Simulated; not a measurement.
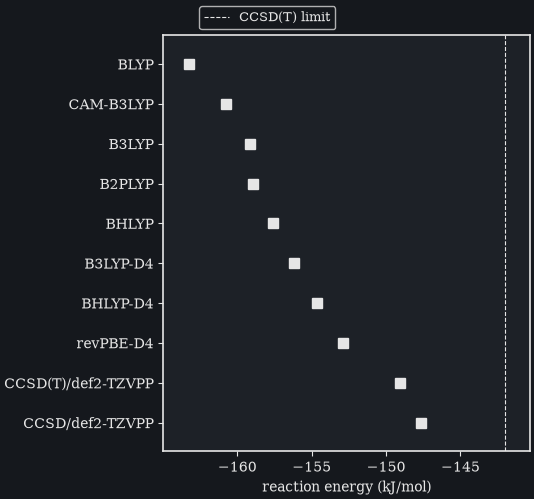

Electronic reaction energy of CH₆FNOTi ([CH3][Ti]([NH2])([OH])[F]) + H₂O (O) → TiNH₄O₂F ([NH2][Ti]([OH])([OH])[F]) + CH₄ (C) (SMILES in brackets) at several levels (functionals in def2-TZVPP unless a basis is named), isolated molecules at PBE0-D4 triple-zeta geometries, minima by their frequencies, no zero-point or thermal terms. The line is frozen-core CCSD(T) at the basis limit (MP2 extrapolated from triple and quadruple zeta, plus CCSD(T) less MP2 in a smaller set). B2PLYP holds a correlation term that converges slowly with the basis, so part of the distance to the limit is basis error. No dispersion term is added to BLYP, CAM-B3LYP, B3LYP, B2PLYP and BHLYP. The distance of CCSD(T)/def2-TZVPP and CCSD/def2-TZVPP to the limit includes basis error. The limit lies 7.0 kJ/mol from CCSD(T)/def2-TZVPP, so the line itself is uncertain by a part of that.

**What do zero-point energy and temperature add?**

Zero-point change 2.5 kJ/mol; at 298.15 K and 1 bar the CCSD(T) limit plus thermal terms gives an enthalpy of reaction of −140.3 and a free energy of −137.7 kJ/mol (harmonic PBE0-D4 modes, ideal gas).

**Give the values.**

```tsv
level	kJ/mol	less CCSD(T) limit
BLYP	−163.3	−21.2
CAM-B3LYP	−160.7	−18.7
B3LYP	−159.2	−17.1
B2PLYP	−159.0	−16.9
BHLYP	−157.6	−15.5
B3LYP-D4	−156.2	−14.1
BHLYP-D4	−154.6	−12.6
revPBE-D4	−152.9	−10.8
CCSD(T)/def2-TZVPP	−149.1	−7.0
CCSD/def2-TZVPP	−147.7	−5.6
CCSD(T) limit	−142.0	0.0
```

Caveats: no scalar relativity up to krypton; outer-core shells are correlated without core-valence functions, which makes the correlated values less sure.
